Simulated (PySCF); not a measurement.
# C3H10AlBO: magnetic properties

Aim: compute the magnetic properties of C3H10AlBO (`B[CH2][AlH][O]CC`).

Programs: PySCF 2.14.0, with routines of our own; each step states its level. All values are computed. Atoms count from 0.

## 1. The starting structure

16 atoms, charge 0, multiplicity 1; geometry from: GFN2-xTB.

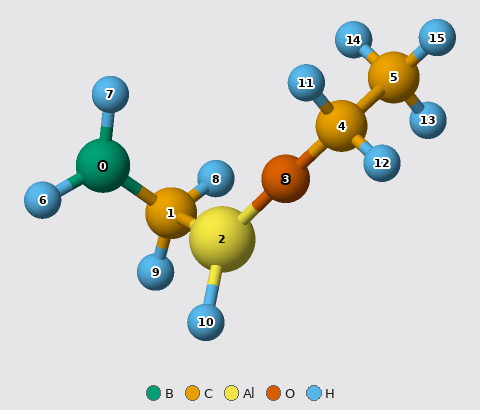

The starting geometry (boron teal, carbon amber, aluminium yellow, oxygen orange, hydrogen blue); sticks join atoms by distance alone.

## 2. Magnetic properties: GIAO BHandHLYP/pcSseg-1

The job: settings as JSON, then the geometry in Å.

```
{"job": {"kind": "mag", "xc": "BHandHLYP", "basis": "pcSseg-1", "isotopologues": 2}, "charge": 0, "multiplicity": 1}
B      2.713111     0.283799     0.118514
C      2.147629    -0.297255     1.408763
Al     0.745172    -1.252134     0.299632
O     -0.675736    -0.605907    -0.217001
C     -1.889089    -0.017068    -0.590411
C     -2.366610     0.973719     0.463588
H      3.531495    -0.305195    -0.488263
H      2.318121     1.306780    -0.308519
H      1.652806     0.372729     2.116840
H      2.722987    -1.058718     1.936081
H      0.920074    -2.718854    -0.107841
H     -1.751372     0.496342    -1.549497
H     -2.636682    -0.807889    -0.724220
H     -2.491234     0.465552     1.417381
H     -1.631562     1.765645     0.585544
H     -3.316709     1.407398     0.162964
```

Level: GIAO BHandHLYP/pcSseg-1 magnetisability, rotational g tensor and spin-rotation constants, non-relativistic, gas phase.

Run with:

```
OMP_NUM_THREADS=1 python excited_run.py task.json out
```

This one command runs all jobs of the session in turn.

The log of the run:

```text
coarse grid: 13256 points
cycle   1  E = -462.5593336619  dE =  4.611e-01  |g| = 7.362e-01  |ddm| = 3.283e+00
cycle   2  E = -462.5124564340  dE =  4.688e-02  |g| = 9.214e-01  |ddm| = 1.093e+00
cycle   3  E = -462.6667969047  dE = -1.543e-01  |g| = 8.859e-02  |ddm| = 6.799e-01
cycle   4  E = -462.6681863059  dE = -1.389e-03  |g| = 3.695e-02  |ddm| = 8.502e-02
cycle   5  E = -462.6685309949  dE = -3.447e-04  |g| = 5.461e-03  |ddm| = 3.133e-02
cycle   6  E = -462.6685391179  dE = -8.123e-06  |g| = 1.571e-03  |ddm| = 5.695e-03
final grid: 121656 points
cycle   7  E = -462.7032553535  dE = -1.532e-05  |g| = 3.810e-03  |ddm| = 1.026e-02
cycle   8  E = -462.7032557039  dE = -3.504e-07  |g| = 3.707e-03  |ddm| = 5.141e-03
cycle   9  E = -462.7032590394  dE = -3.336e-06  |g| = 2.757e-04  |ddm| = 2.507e-03
cycle  10  E = -462.7032590521  dE = -1.263e-08  |g| = 1.712e-04  |ddm| = 3.234e-04
cycle  11  E = -462.7032590580  dE = -5.928e-09  |g| = 3.049e-05  |ddm| = 1.287e-04
cycle  12  E = -462.7032590583  dE = -2.979e-10  |g| = 9.790e-06  |ddm| = 3.423e-05
converged SCF energy = -462.7032590583

Magnetisability tensor (1e-30 J/T^2)
    -1026.05      -98.95      -96.37
      -98.95     -962.83      -70.94
      -96.37      -70.94    -1000.25
isotropic -996.38   principal values   -1178.60   -919.97   -890.56
isotropic susceptibility -60.003 1e-6 cm^3/mol

Inertial axes            a          b          c
rot. const./GHz      5.4789     1.3509     1.2428
chi total           -61.137    -62.738    -56.135
chi diamagnetic    -334.426  -1013.986  -1097.871
chi paramagnetic    273.289    951.248   1041.736
quadrupole/D A        1.306     -5.131      3.825
g nuclear            0.6446     0.5926     0.5911
g electronic        -0.7034    -0.6037    -0.6082
g total             -0.0588    -0.0111    -0.0171

Spin-rotation constants (kHz, H = +C I.J)
atom  isotope        aa         bb         cc
  0    11B        1.731      0.424      0.474
  2   27Al        4.118      0.723      0.789
  6     1H        0.044     -0.043     -0.065
  7     1H       -0.188     -0.005     -0.049
  8     1H       -0.407     -0.022     -0.090
  9     1H       -0.087     -0.110     -0.080
 10     1H       -0.410      0.026     -0.093
 11     1H       -0.566     -0.126      0.068
 12     1H       -0.320      0.003     -0.103
 13     1H       -0.596     -0.152      0.032
 14     1H       -0.371     -0.018     -0.136
 15     1H        0.087     -0.146     -0.137
  1    13C*       1.382      0.309      0.234
  3    17O*      -1.060     -0.216     -0.083
  4    13C*       0.906      0.318      0.286
  5    13C*       0.796      0.197      0.197
* in the singly substituted isotopologue

Isotopologues: g along a, b, c
2H    at 6,7,8,9,10,11,    -0.0454    -0.0092    -0.0144
10B   at 0                 -0.0601    -0.0112    -0.0175
```

Wall time 26 s (1 thread of Intel Xeon Platinum 8488C, shared host); peak memory 0.72 GiB.

Key values:

| quantity | value |
| --- | --- |
| magnetisability | -996·10⁻³⁰ J/T² |
| molar susceptibility | -60.0·10⁻⁶ cm³/mol |
| rotational g (a, b, c) | -0.0588, -0.0111, -0.0171 |

Orbitals, density, ELF and potential are computed afterwards from the orbital file.

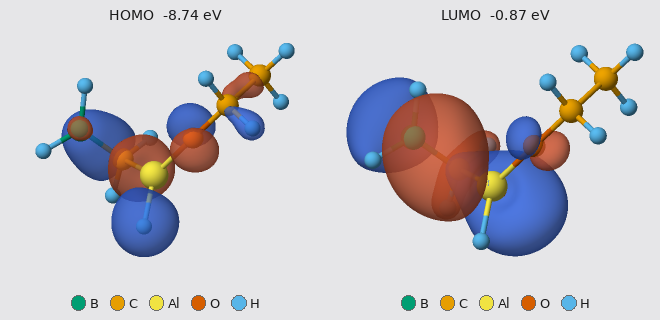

BHandHLYP/pcSseg-1 orbitals near the gap, drawn at the value that encloses 70 % of each; the two colours are the two signs.

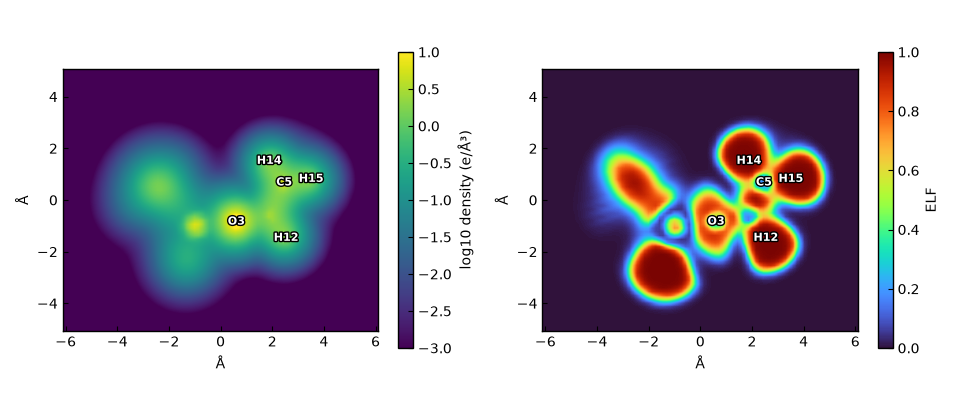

Density (left) and ELF (right) in a plane through or near 5 of the atoms.

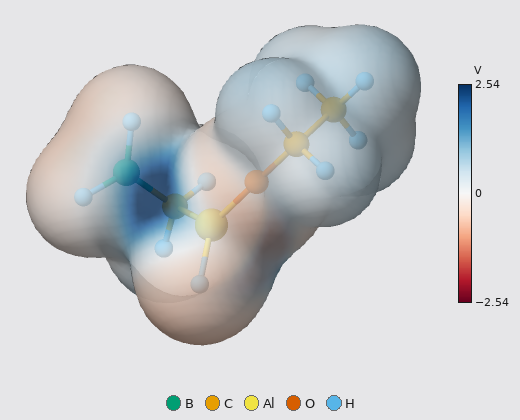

Electrostatic potential on the surface of density 0.002 e/bohr³; red is low, blue high. It runs from -0.66 V near O3 to 2.54 V near Al2.

## 3. Magnetic properties: GIAO OPBE/pcseg-1

The job, as its differences from that of step 2:

```diff
@@ -1,2 +1,2 @@
-{"job": {"kind": "mag", "xc": "BHandHLYP", "basis": "pcSseg-1", "isotopologues": 2}, "charge": 0, "multiplicity": 1}
+{"job": {"kind": "mag", "xc": "OPBE", "basis": "pcseg-1"}, "charge": 0, "multiplicity": 1}
 B      2.713111     0.283799     0.118514
```

Method: GIAO OPBE/pcseg-1 magnetisability, rotational g tensor and spin-rotation constants, non-relativistic, gas phase.

The log of the run:

```text
coarse grid: 13256 points
cycle   1  E = -462.4328128822  dE =  2.512e-01  |g| = 8.299e-01  |ddm| = 3.764e+00
cycle   2  E = -461.6171297583  dE =  8.157e-01  |g| = 2.025e+00  |ddm| = 2.620e+00
cycle   3  E = -462.5601873882  dE = -9.431e-01  |g| = 3.660e-01  |ddm| = 2.135e+00
cycle   4  E = -462.5936580296  dE = -3.347e-02  |g| = 1.057e-01  |ddm| = 4.656e-01
cycle   5  E = -462.5961026935  dE = -2.445e-03  |g| = 4.364e-02  |ddm| = 1.431e-01
cycle   6  E = -462.5966695547  dE = -5.669e-04  |g| = 1.442e-02  |ddm| = 6.061e-02
cycle   7  E = -462.5967349800  dE = -6.543e-05  |g| = 2.406e-03  |ddm| = 1.720e-02
cycle   8  E = -462.5967361786  dE = -1.199e-06  |g| = 9.120e-04  |ddm| = 2.975e-03
final grid: 121656 points
cycle   9  E = -462.6372444152  dE = -4.803e-06  |g| = 2.630e-02  |ddm| = 4.994e-02
cycle  10  E = -462.6367311856  dE =  5.132e-04  |g| = 5.694e-02  |ddm| = 6.458e-02
cycle  11  E = -462.6373835520  dE = -6.524e-04  |g| = 4.645e-03  |ddm| = 4.639e-02
cycle  12  E = -462.6373895668  dE = -6.015e-06  |g| = 5.313e-04  |ddm| = 5.383e-03
cycle  13  E = -462.6373896473  dE = -8.057e-08  |g| = 1.360e-04  |ddm| = 8.386e-04
cycle  14  E = -462.6373896526  dE = -5.225e-09  |g| = 4.448e-05  |ddm| = 2.032e-04
cycle  15  E = -462.6373896530  dE = -4.685e-10  |g| = 1.540e-05  |ddm| = 5.228e-05
converged SCF energy = -462.6373896530

Magnetisability tensor (1e-30 J/T^2)
     -995.11     -114.07     -104.97
     -114.07     -933.44      -77.19
     -104.97      -77.19     -976.15
isotropic -968.23   principal values   -1169.99   -888.70   -846.01
isotropic susceptibility -58.308 1e-6 cm^3/mol

Inertial axes            a          b          c
rot. const./GHz      5.4789     1.3509     1.2428
chi total           -59.113    -61.479    -54.333
chi diamagnetic    -333.338  -1013.259  -1096.374
chi paramagnetic    274.225    951.780   1042.040
quadrupole/D A        1.332     -4.490      3.158
g nuclear            0.6446     0.5926     0.5911
g electronic        -0.7058    -0.6040    -0.6084
g total             -0.0612    -0.0114    -0.0173

Spin-rotation constants (kHz, H = +C I.J)
atom  isotope        aa         bb         cc
  0    11B        1.632      0.400      0.477
  2   27Al        3.944      0.691      0.803
  6     1H        0.059     -0.041     -0.057
  7     1H       -0.181     -0.002     -0.041
  8     1H       -0.384     -0.017     -0.086
  9     1H       -0.060     -0.105     -0.076
 10     1H       -0.390      0.028     -0.091
 11     1H       -0.561     -0.123      0.071
 12     1H       -0.309      0.006     -0.101
 13     1H       -0.601     -0.153      0.033
 14     1H       -0.370     -0.017     -0.137
 15     1H        0.099     -0.146     -0.138
  1    13C*       1.295      0.287      0.238
  3    17O*      -1.243     -0.262     -0.098
  4    13C*       0.859      0.315      0.283
  5    13C*       0.740      0.180      0.181
* in the singly substituted isotopologue
```

It took 21 s on 1 thread of Intel Xeon Platinum 8488C, shared host; peak memory 0.51 GiB.

From this job:

| quantity | value |
| --- | --- |
| magnetisability | -968·10⁻³⁰ J/T² |
| molar susceptibility | -58.3·10⁻⁶ cm³/mol |
| rotational g (a, b, c) | -0.0612, -0.0114, -0.0173 |

## 4. Magnetic properties: common gauge origin revPBE/pcSseg-0

The job, as its differences from that of step 3:

```diff
@@ -1,2 +1,2 @@
-{"job": {"kind": "mag", "xc": "OPBE", "basis": "pcseg-1"}, "charge": 0, "multiplicity": 1}
+{"job": {"kind": "mag", "xc": "revPBE", "basis": "pcSseg-0", "scf": {"conv": 1e-07}, "gauge": [0, 0, 0]}, "charge": 0, "multiplicity": 1}
 B      2.713111     0.283799     0.118514
```

Method: common gauge origin revPBE/pcSseg-0 magnetisability, rotational g tensor and spin-rotation constants, non-relativistic, gas phase.

The log of the run:

```text
final grid: 121656 points
cycle   1  E = -461.8258745753  dE =  2.149e-01  |g| = 8.791e-01  |ddm| = 3.771e+00
cycle   2  E = -460.6476890015  dE =  1.178e+00  |g| = 2.330e+00  |ddm| = 4.052e+00
cycle   3  E = -461.9452180036  dE = -1.298e+00  |g| = 4.162e-01  |ddm| = 3.594e+00
cycle   4  E = -461.9889543244  dE = -4.374e-02  |g| = 1.419e-01  |ddm| = 7.023e-01
cycle   5  E = -461.9932486563  dE = -4.294e-03  |g| = 5.886e-02  |ddm| = 2.230e-01
cycle   6  E = -461.9943857910  dE = -1.137e-03  |g| = 1.623e-02  |ddm| = 9.573e-02
cycle   7  E = -461.9944661591  dE = -8.037e-05  |g| = 3.589e-03  |ddm| = 2.338e-02
cycle   8  E = -461.9944694199  dE = -3.261e-06  |g| = 9.514e-04  |ddm| = 4.988e-03
cycle   9  E = -461.9944696637  dE = -2.438e-07  |g| = 2.379e-04  |ddm| = 1.572e-03
cycle  10  E = -461.9944696794  dE = -1.572e-08  |g| = 6.560e-05  |ddm| = 5.075e-04
converged SCF energy = -461.9944696794

Magnetisability tensor (1e-30 J/T^2)
    -3899.15    -1436.46      934.04
    -1436.46    -8616.58      220.38
      934.04      220.38    -9144.58
isotropic -7220.11   principal values   -9619.42  -8667.73  -3373.17
isotropic susceptibility -434.805 1e-6 cm^3/mol

Inertial axes            a          b          c
rot. const./GHz      5.4789     1.3509     1.2428
chi total          -205.211   -524.658   -574.545
chi diamagnetic    -336.314  -1015.397  -1099.724
chi paramagnetic    131.103    490.738    525.179
quadrupole/D A        1.595     -5.651      4.056
g nuclear            0.6446     0.5926     0.5911
g electronic        -0.3375    -0.3115    -0.3066
g total              0.3072     0.2812     0.2845

Spin-rotation constants (kHz, H = +C I.J)
atom  isotope        aa         bb         cc
  0    11B        1.359      0.392      0.480
  2   27Al        3.687      0.584      0.550
  6     1H       -0.359      0.463      0.290
  7     1H        0.349     -0.329     -0.398
  8     1H        0.155     -0.399     -0.504
  9     1H       -0.387      0.602      0.369
 10     1H        1.256     -0.115      0.179
 11     1H       -0.402      0.003     -0.020
 12     1H       -0.524      0.378      0.275
 13     1H       -0.677     -0.210     -0.235
 14     1H        0.226     -0.697     -0.533
 15     1H       -0.051      0.870      0.851
  1    13C*       0.918      0.254      0.181
  3    17O*      -1.619     -0.211      0.007
  4    13C*       0.424      0.268      0.196
  5    13C*       0.389      0.134      0.117
* in the singly substituted isotopologue
```

Run time: 5 s. Hardware: 1 thread of Intel Xeon Platinum 8488C, shared host; peak memory 0.44 GiB.

A normal end doesn't make this result sound: a common gauge origin replaces GIAOs, so the magnetic properties depend on where the origin lies.

## 5. Magnetic properties: GIAO mPW1PW91/cc-pVDZ

The job, as its differences from that of step 4:

```diff
@@ -1,2 +1,2 @@
-{"job": {"kind": "mag", "xc": "revPBE", "basis": "pcSseg-0", "scf": {"conv": 1e-07}, "gauge": [0, 0, 0]}, "charge": 0, "multiplicity": 1}
+{"job": {"kind": "mag", "xc": "mPW1PW91", "basis": "cc-pVDZ", "scf": {"diis": false, "max_cycle": 65}}, "charge": 0, "multiplicity": 1}
 B      2.713111     0.283799     0.118514
```

With the program's defaults for keys left out, this is: GIAO mPW1PW91/cc-pVDZ magnetisability, rotational g tensor and spin-rotation constants, non-relativistic, gas phase.

The log of the run:

```text
final grid: 121656 points
cycle   1  E = -462.6787278199  dE =  4.158e-01  |g| = 7.899e-01  |ddm| = 7.107e+00
cycle   2  E = -462.3801208554  dE =  2.986e-01  |g| = 1.430e+00  |ddm| = 2.924e+00
cycle   3  E = -461.9780405870  dE =  4.021e-01  |g| = 2.070e+00  |ddm| = 4.340e+00
cycle   4  E = -456.4777761523  dE =  5.500e+00  |g| = 3.695e+00  |ddm| = 7.049e+00
cycle   5  E = -419.8910997810  dE =  3.659e+01  |g| = 9.718e+00  |ddm| = 2.806e+01
cycle   6  E = -327.8570737708  dE =  9.203e+01  |g| = 1.094e+01  |ddm| = 5.580e+01
cycle   7  E = -199.3221169811  dE =  1.285e+02  |g| = 1.662e+01  |ddm| = 8.364e+01
cycle   8  E = -211.8123314587  dE = -1.249e+01  |g| = 1.240e+01  |ddm| = 1.128e+02
cycle   9  E = -136.8723347438  dE =  7.494e+01  |g| = 1.524e+01  |ddm| = 1.217e+02
cycle  10  E = -213.6655818145  dE = -7.679e+01  |g| = 1.233e+01  |ddm| = 1.254e+02
[... 45 cycles left out ...]
cycle  56  E = -213.6911241062  dE = -7.686e+01  |g| = 1.233e+01  |ddm| = 1.243e+02
cycle  57  E = -136.8326556513  dE =  7.686e+01  |g| = 1.526e+01  |ddm| = 1.243e+02
cycle  58  E = -213.6911241062  dE = -7.686e+01  |g| = 1.233e+01  |ddm| = 1.243e+02
cycle  59  E = -136.8326556513  dE =  7.686e+01  |g| = 1.526e+01  |ddm| = 1.243e+02
cycle  60  E = -213.6911241062  dE = -7.686e+01  |g| = 1.233e+01  |ddm| = 1.243e+02
cycle  61  E = -136.8326556513  dE =  7.686e+01  |g| = 1.526e+01  |ddm| = 1.243e+02
cycle  62  E = -213.6911241062  dE = -7.686e+01  |g| = 1.233e+01  |ddm| = 1.243e+02
cycle  63  E = -136.8326556513  dE =  7.686e+01  |g| = 1.526e+01  |ddm| = 1.243e+02
cycle  64  E = -213.6911241062  dE = -7.686e+01  |g| = 1.233e+01  |ddm| = 1.243e+02
cycle  65  E = -136.8326556513  dE =  7.686e+01  |g| = 1.526e+01  |ddm| = 1.243e+02
SCF not converged, last energy = -136.8326556513
```

Run time: 46 s. Hardware: 1 thread of Intel Xeon Platinum 8488C, shared host; peak memory 0.56 GiB.

Why it failed: The SCF swings between two densities 76.86 Eh apart: plain iteration without DIIS overshoots. The remedy is to turn DIIS on. Numbers printed on the way are no properties of the molecule.

## 6. The levels compared

| level | ξ (10⁻³⁰ J/T²) | g(a) | g(b) | gap (eV) | functions | time |
| --- | --- | --- | --- | --- | --- | --- |
| GIAO BHandHLYP/pcSseg-1 | -996 | -0.0588 | -0.0111 | 7.86 | 159 | 26 s |
| GIAO OPBE/pcseg-1 | -968 | -0.0612 | -0.0114 | 3.75 | 138 | 21 s |

## 7. What came out

```
                                                quantity                               value
       magnetisability (step 2, GIAO BHandHLYP/pcSseg-1)                     -996·10⁻³⁰ J/T²
  molar susceptibility (step 2, GIAO BHandHLYP/pcSseg-1)                  -60.0·10⁻⁶ cm³/mol
rotational g (a, b, c) (step 2, GIAO BHandHLYP/pcSseg-1)           -0.0588, -0.0111, -0.0171
                   surface potential, least and greatest                  -0.66 V and 2.54 V
                         magnetisability over the levels             -996 to -968·10⁻³⁰ J/T²
                                                    runs  1 failed, 1 ended on unsound input
```

By nearest atom (BHandHLYP/pcSseg-1), the HOMO sits on C1 27 %; H10 22 % and the LUMO on Al2 27 %; B0 24 %. The geometry comes from tight binding, which is rough for metal atoms, and these values hang on it. The magnetisability spreads by 2.9 % over 2 levels of like cost. Two levels can agree by chance, so this spread shows no convergence. Vibrational averaging and real surroundings are missing from these values.
